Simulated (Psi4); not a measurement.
Run report: CrH$_{4}$, single-point calculation (part 1 of 2)

- system: CrH$_{4}$, multiplicity 3
- method: CCSD(T)/def2-TZVP, UHF (Psi4 1.11)

The geometry was optimised with B97-3c/def2-mTZVP.

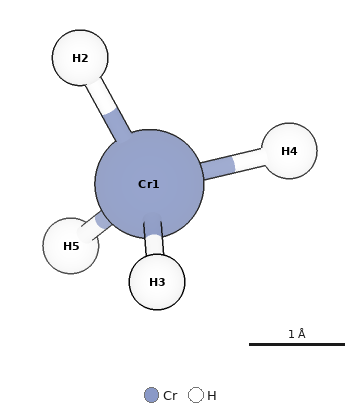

Figure 1. The structure as given in the input (ball-and-stick view, seen at a tilt; atoms are numbered from 1 in the order of the input). Sticks mark near contacts. Bond lengths as drawn: Cr–H 1.59 Å.

Results in brief

| quantity | value |
| --- | --- |
| outcome | converged |
| total energy | −1045.936440 hartree |
| SCF energy | −1045.428973 hartree |
| MP2 energy | −1045.884453 hartree |
| CCSD energy | −1045.915177 hartree |
| correlation energy | −0.507467 hartree |
| (T) correction | −0.021263 hartree |
| basis functions | 69 |
| T1 diagnostic | 0.084 |
| ⟨S²⟩ | 2.988 |
| hardware | 1 thread of Intel Xeon (Sapphire Rapids), 64 GiB of memory available, shared host |
| wall time | 35 s |
| peak memory | 0.38 GiB |

Notes

The record of the run, not the program, notes: large T1; spin contaminated. ⟨S²⟩ is 2.99 against 2.00 for a pure state: the solution is spin-contaminated.

Input (input.dat)
```
memory 1.6 GB

molecule system {
  0 3
  Cr    -0.002235     0.001871     0.000368
  H      0.010214    -0.018458     1.591490
  H      1.494346     0.010122    -0.539957
  H     -0.757347     1.305497    -0.512414
  H     -0.748297    -1.296051    -0.538888
  symmetry c1
}

set basis def2-TZVP
set reference uhf
set scf_type pk
set num_frozen_docc 5
set maxiter 100
set soscf true
set soscf_start_convergence 0.001

energy("ccsd(t)")
print_variables()
```

Command:
```bash
psi4 -n 1 input.dat output.dat
```

Output
```
Psi4 1.11 release

   => Loading Basis Set <=

    Name: DEF2-TZVP
    Role: ORBITAL
    Keyword: BASIS

         ---------------------------------------------------------
                                   SCF
                              UHF Reference
                        1 Threads,   1525 MiB Core
         ---------------------------------------------------------

  ==> Geometry <==

    Molecular point group: c1
    Full point group: C1

    Geometry (in Angstrom), charge = 0, multiplicity = 3:

       Center              X                  Y                   Z               Mass
    ------------   -----------------  -----------------  -----------------  -----------------
         CR          -0.000141454671     0.000114769867     0.000022345373    51.940506230000
         H            0.012307545329    -0.020214230133     1.591144345373     1.007825032230
         H            1.496439545329     0.008365769867    -0.540302654627     1.007825032230
         H           -0.755253454671     1.303740769867    -0.512759654627     1.007825032230
         H           -0.746203454671    -1.297807230133    -0.539233654627     1.007825032230

  Running in c1 symmetry.

  Rotational constants: A =      2.48152  B =      2.47659  C =      2.47337 [cm^-1]
  Rotational constants: A =  74394.16891  B =  74246.38223  C =  74149.64986 [MHz]
  Nuclear repulsion =   33.146631405073819

  Charge       = 0
  Multiplicity = 3
  Electrons    = 28
  Nalpha       = 15
  Nbeta        = 13

  ==> Algorithm <==

  SCF Algorithm Type is PK.
  DIIS enabled.
  MOM disabled.
  Fractional occupation disabled.
  Guess Type is SAD.
  Energy threshold   = 1.00e-08
  Density threshold  = 1.00e-08
  Integral threshold = 1.00e-12

  ==> Primary Basis <==

  Basis Set: DEF2-TZVP
    Blend: DEF2-TZVP
    Number of shells: 31
    Number of basis functions: 69
    Number of Cartesian functions: 76
    Spherical Harmonics?: true
    Max angular momentum: 3

  ==> Integral Setup <==

  Using in-core PK algorithm.
   Calculation information:
      Number of atoms:                   5
      Number of AO shells:              31
      Number of primitives:             60
      Number of atomic orbitals:        76
      Number of basis functions:        69

      Integral cutoff                 1.00e-12
      Number of threads:                 1

  Performing in-core PK
  Using 5834640 doubles for integral storage.
  We computed 123217 shell quartets total.
  Whereas there are 123256 unique shell quartets.

  ==> DiskJK: Disk-Based J/K Matrices <==

    J tasked:                  Yes
    K tasked:                  Yes
    wK tasked:                  No
    Memory [MiB]:             1144
    Schwarz Cutoff:          1E-12

  Minimum eigenvalue in the overlap matrix is 1.8404677771E-02.
  Reciprocal condition number of the overlap matrix is 3.7087371414E-03.
    Using symmetric orthogonalization.

  ==> Pre-Iterations <==

  SCF Guess: Superposition of Atomic Densities via on-the-fly atomic UHF (no occupation information).

   -------------------------
    Irrep   Nso     Nmo
   -------------------------
     A         69      69
   -------------------------
    Total      69      69
   -------------------------

  ==> Iterations <==

                        Total Energy        Delta E     RMS |[F,P]|

   @UHF iter SAD: -1044.25506843055905   -1.04426e+03   0.00000e+00
   @UHF iter   1: -1045.15053508715346   -8.95467e-01   1.15908e-02 DIIS/ADIIS
   @UHF iter   2: -1045.02816121955198    1.22374e-01   1.57473e-02 DIIS/ADIIS
   @UHF iter   3: -1045.38632285779363   -3.58162e-01   1.70481e-03 DIIS/ADIIS
   @UHF iter   4: -1045.40038258163418   -1.40597e-02   6.70407e-04 DIIS/ADIIS
   @UHF iter   5: -1045.40555183804213   -5.16926e-03   4.35659e-04 SOSCF, nmicro=5
Did not take a SOSCF step, using normal convergence methods
   @UHF iter   6: -1044.27146232078530    1.13409e+00   2.12167e-02 DIIS/ADIIS
   @UHF iter   7: -1045.40611572539797   -1.13465e+00   6.12445e-04 DIIS/ADIIS
   @UHF iter   8: -1045.41167430595829   -5.55858e-03   7.88810e-04 SOSCF, nmicro=5
   @UHF iter   9: -1044.25244196433482    1.15923e+00   1.62308e-02 SOSCF, nmicro=5
   @UHF iter  10: -1044.85916113136500   -6.06719e-01   1.03909e-02 DIIS/ADIIS
   @UHF iter  11: -1045.41124002601714   -5.52079e-01   7.63211e-04 DIIS/ADIIS
   @UHF iter  12: -1045.40898900750040    2.25102e-03   8.40879e-04 SOSCF, nmicro=5
   @UHF iter  13: -1044.41412041159811    9.94869e-01   1.81643e-02 SOSCF, nmicro=5
   @UHF iter  14: -1038.30125664853290    6.11286e+00   6.79426e-02 DIIS/ADIIS
   @UHF iter  15: -1045.41293132304281   -7.11167e+00   4.72570e-04 DIIS/ADIIS
   @UHF iter  16: -1045.41731674344260   -4.38542e-03   9.13317e-04 SOSCF, nmicro=5
   @UHF iter  17: -1045.40210413357704    1.52126e-02   1.89673e-03 SOSCF, nmicro=5
   @UHF iter  18: -1045.42740658643106   -2.53025e-02   3.52822e-04 DIIS/ADIIS
   @UHF iter  19: -1045.42317288292861    4.23370e-03   5.44050e-04 SOSCF, nmicro=5
   @UHF iter  20: -1045.42540342509051   -2.23054e-03   5.59261e-04 SOSCF, nmicro=5
   @UHF iter  21: -1045.42886213607790   -3.45871e-03   1.29335e-04 SOSCF, nmicro=5
   @UHF iter  22: -1045.42897207979149   -1.09944e-04   1.75140e-05 SOSCF, nmicro=5
   @UHF iter  23: -1045.42897343277150   -1.35298e-06   2.83953e-06 SOSCF, nmicro=5
   @UHF iter  24: -1045.42897346685231   -3.40808e-08   5.08773e-07 SOSCF, nmicro=5
   @UHF iter  25: -1045.42897346806194   -1.20963e-09   1.71423e-07 SOSCF, nmicro=5
   @UHF iter  26: -1045.42897346826953   -2.07592e-10   1.15449e-07 SOSCF, nmicro=5
   @UHF iter  27: -1045.42897346832342   -5.38876e-11   4.55257e-08 SOSCF, nmicro=5
   @UHF iter  28: -1045.42897346833820   -1.47793e-11   3.02799e-08 SOSCF, nmicro=5
   @UHF iter  29: -1045.42897346834093   -2.72848e-12   1.23825e-08 SOSCF, nmicro=5
   @UHF iter  30: -1045.42897346834184   -9.09495e-13   8.24073e-09 SOSCF, nmicro=conv
  Energy and wave function converged.

  ==> Post-Iterations <==

   @Spin Contamination Metric:   9.878346740E-01
   @S^2 Expected:                2.000000000E+00
   @S^2 Observed:                2.987834674E+00
   @S   Expected:                1.000000000E+00
   @S   Observed:                1.000000000E+00

    Orbital Energies [Eh]
    ---------------------

    Alpha Occupied:

       1A   -220.621904     2A    -26.525454     3A    -22.449491
       4A    -22.449486     5A    -22.449480     6A     -3.651723
       7A     -2.431473     8A     -2.431293     9A     -2.431087
      10A     -0.588747    11A     -0.588698    12A     -0.477411
      13A     -0.477031    14A     -0.476469    15A     -0.425596

    Alpha Virtual:

      16A      0.013909    17A      0.013992    18A      0.014063
      19A      0.098391    20A      0.145675    21A      0.145760
      22A      0.145885    23A      0.156207    24A      0.156217
      25A      0.335885    26A      0.352640    27A      0.352795
      28A      0.352898    29A      0.470008    30A      0.470339
      31A      0.470852    32A      0.563129    33A      0.581605
      34A      0.581615    35A      0.764505    36A      0.764764
      37A      0.765146    38A      1.548414    39A      1.548596
      40A      1.548724    41A      1.629653    42A      1.629765
      43A      1.629864    44A      1.708658    45A      1.859806
      46A      1.860840    47A      1.862078    48A      2.042860
      49A      2.043138    50A      2.043752    51A      2.044179
      52A      2.044758    53A      2.334277    54A      2.334382
      55A      2.386523    56A      2.729930    57A      2.730373
      58A      2.730669    59A      2.871457    60A      2.872026
      61A      2.872751    62A      2.980357    63A      3.281972
      64A      3.282308    65A      3.282621    66A      3.638765
      67A      3.639726    68A      3.640374    69A      3.812539

    Beta Occupied:

       1A   -220.621990     2A    -26.446557     3A    -22.372862
       4A    -22.372739     5A    -22.372632     6A     -3.391285
       7A     -2.113247     8A     -2.112971     9A     -2.112731
      10A     -0.539352    11A     -0.472021    12A     -0.471856
      13A     -0.471661

    Beta Virtual:

      14A      0.095629    15A      0.108108    16A      0.108127
      17A      0.108142    18A      0.125639    19A      0.125652
      20A      0.211464    21A      0.211504    22A      0.211562
      23A      0.255910    24A      0.255923    25A      0.323929
      26A      0.353016    27A      0.353221    28A      0.353358
      29A      0.507993    30A      0.508297    31A      0.508763
      32A      0.518280    33A      0.691803    34A      0.691813
      35A      0.779187    36A      0.779351    37A      0.779583
      38A      1.579942    39A      1.580137    40A      1.580280
      41A      1.587748    42A      1.587757    43A      1.587827
      44A      1.726671    45A      1.832716    46A      1.833653
      47A      1.834781    48A      2.007507    49A      2.008333
      50A      2.088725    51A      2.089365    52A      2.090338
      53A      2.417996    54A      2.497969    55A      2.498022
      56A      2.727719    57A      2.727845    58A      2.727931
      59A      2.934206    60A      2.934636    61A      2.935190
      62A      2.970339    63A      3.438825    64A      3.438894
      65A      3.438978    66A      3.761417    67A      3.762413
      68A      3.763082    69A      3.899238

    Final Occupation by Irrep:
              A
    DOCC [    13 ]
    SOCC [     2 ]
    NA   [    15 ]
    NB   [    13 ]

  @UHF Final Energy: -1045.42897346834184

   => Energetics <=

    Nuclear Repulsion Energy =             33.1466314050738191
    One-Electron Energy =               -1502.8039613421458398
    Two-Electron Energy =                 424.2283564687302828
    Total Energy =                      -1045.4289734683418374

  UHF NO Occupations:
  HONO-2 :   13  A 1.8233442
  HONO-1 :   14  A 1.0000000
  HONO-0 :   15  A 1.0000000
  LUNO+0 :   16  A 0.1766558
  LUNO+1 :   17  A 0.1758924
  LUNO+2 :   18  A 0.1749147
  LUNO+3 :   19  A 0.0126314

Computation Completed

Properties will be evaluated at   0.000000,   0.000000,   0.000000 [a0]

Properties computed using the SCF density matrix

 Multipole Moments:

 ------------------------------------------------------------------------------------
     Multipole            Electronic (a.u.)      Nuclear  (a.u.)        Total (a.u.)
 ------------------------------------------------------------------------------------

 L = 1.  Multiply by 2.5417464519 to convert [e a0] to [Debye]
 Dipole X            :         -0.0084220            0.0073610           -0.0010610
 Dipole Y            :          0.0068152           -0.0059724            0.0008429
 Dipole Z            :          0.0013775           -0.0011628            0.0002147
 Magnitude           :                                                    0.0013719

 ------------------------------------------------------------------------------------

	total time  =          6 seconds =       0.10 minutes
 MINTS: Wrapper to libmints.

   Calculation information:
      Number of threads:                 1
      Number of atoms:                   5
      Number of AO shells:              31
      Number of SO shells:              31
      Number of primitives:             60
      Number of atomic orbitals:        76
      Number of basis functions:        69

      Number of irreps:                  1
      Integral cutoff                 1.00e-12
      Number of functions per irrep: [  69 ]

 OEINTS: Overlap, kinetic, potential, dipole, and quadrupole integrals
         stored in file 35.

      Computing two-electron integrals...done
      Computed 2430117 non-zero two-electron integrals.
        Stored in file 33.

	Wfn Parameters:
	--------------------
	Wavefunction         = CCSD_T
	Number of irreps     = 1
	Number of MOs        = 69
	Number of active MOs = 64
	AO-Basis             = NONE
	Semicanonical        = false
	Reference            = UHF
	Print Level          = 1
```
